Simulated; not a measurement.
**H$_{8}$N$_{2}$Si$_{2}$Sn (SMILES [NH2][Sn][N]([SiH3])[SiH3]): density, localisation and related maps**

```csv
atom,x (Å),y (Å),z (Å)
N,-1.0223,1.8896,-1.6162
Sn,0.3322,2.0714,-0.1354
N,0.3385,0.0547,0.3813
Si,1.2893,-0.4130,1.7439
Si,-0.5074,-1.1614,-0.5039
H,-1.5578,1.0735,-1.8725
H,-1.3001,2.6870,-2.1674
H,2.3438,-1.4037,1.3883
H,0.4667,-1.0101,2.8328
H,1.9553,0.8103,2.2784
H,0.0325,-1.3315,-1.8815
H,-1.9564,-0.8363,-0.6414
H,-0.3939,-2.4654,0.2083
```

Geometry: PBE0-D4/def2-TZVP; core potentials replace the inner electrons of Sn.

Level of theory: RKS PBE0-D4/def2-TZVPP.

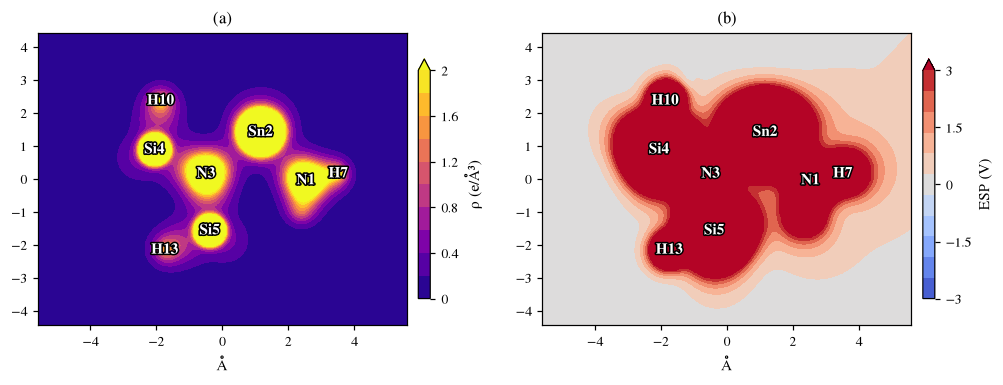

Figure 1. (a) electron density; (b) electrostatic potential on the plane of atoms Si4, N3 and Si5.

Q: What do the fields say about this system?

A: The plane passes through N, Sn, Si and H nuclei.
Si–N (1.73 Å): the density is about 1.1 e/Å³ at the midpoint.
Sn–N (2.01 Å): ρ is about 0.79 e/Å³ halfway.
N–H (1.01 Å): ρ is about 2.9 e/Å³ halfway.
Sn–N (2.08 Å): ρ at the midpoint is about 0.68 e/Å³.
Si–H (1.49 Å): ρ at the midpoint is about 0.81 e/Å³.
The potential has no marked negative region in this plane.

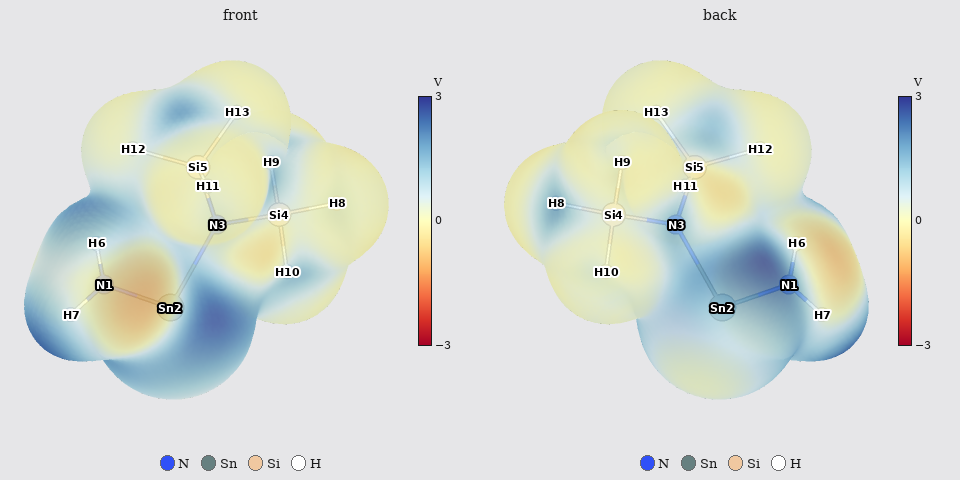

Figure 2. The molecular electrostatic potential painted on the density surface at 0.004 e/bohr³, seen from the front and from behind; the colour scale runs from red (negative) to blue (positive).

Q: Which sites attract a positive test charge, and which a negative one?

A: A positive charge is drawn to the negative regions and a negative charge to the positive ones. The most negative region (about −0.9 V) lies over N1, the most positive (about +2.6 V) over Sn2.

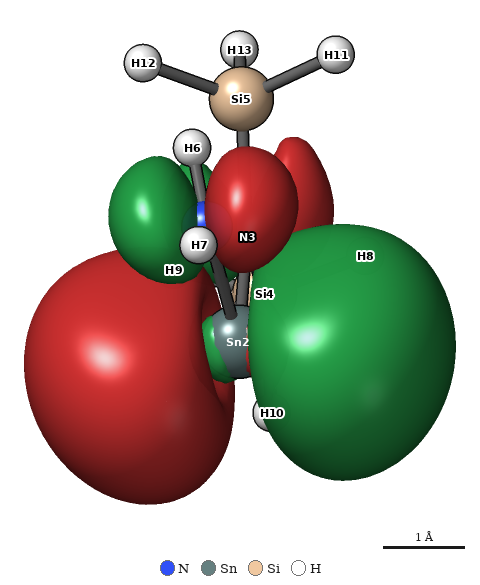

Figure 3. The LUMO at ±0.08 Å⁻³ᐟ² (green and red are the two phases), seen at an oblique angle.

Q: Describe this orbital and give its energy.

A: By Hirshfeld shares it lies mainly on Sn2 (about 80 %) and N1 (about 10 %). Its energy is −1.81 eV.

Run time: the PBE0-D4/def2-TZVPP single point behind this (13 atoms in its input) took 3.2 s (wall time) on 4 threads of Intel Xeon 6975P-C. Command: `dft run in.yaml --threads 4 --pin off --events-out ev --progress --plain --max-ram 11315MiB`. The host was shared with other jobs. The program was a development build.
